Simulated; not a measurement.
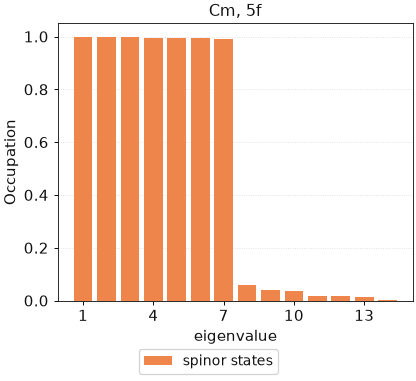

Eigenvalues of the local occupation matrix of the f shell (Löwdin-orthogonalised atomic projectors).

Calculation on CmSb, space group Fm-3m, 2 atoms in the cell, rocksalt type.

Method: DFT PBE, spin-orbit coupling, plane waves, PAW, 10×10×10 k mesh, 420 eV cutoff.

Question: What configuration do these occupations show?

Answer: Counting eigenvalues over 0.6 as filled, Cm has 7 filled f states (f⁷); the eigenvalues sum to 7.2. The small eigenvalues come from mixing with neighbours' orbitals.

The run is magnetic, with a net spin moment of 6.7 μB a cell, so time reversal doesn't pair the spinor levels. The run may have settled in a state above the lowest, so this need not be the ground state. The structure was built from a prototype or by substitution, so it need not be a known phase.

Timing: the PBE single point with spin-orbit coupling behind this (2 atoms in its input) needed 52 s of wall time on 4 threads of Arm Neoverse V1. The host was shared, and the program was a development build.
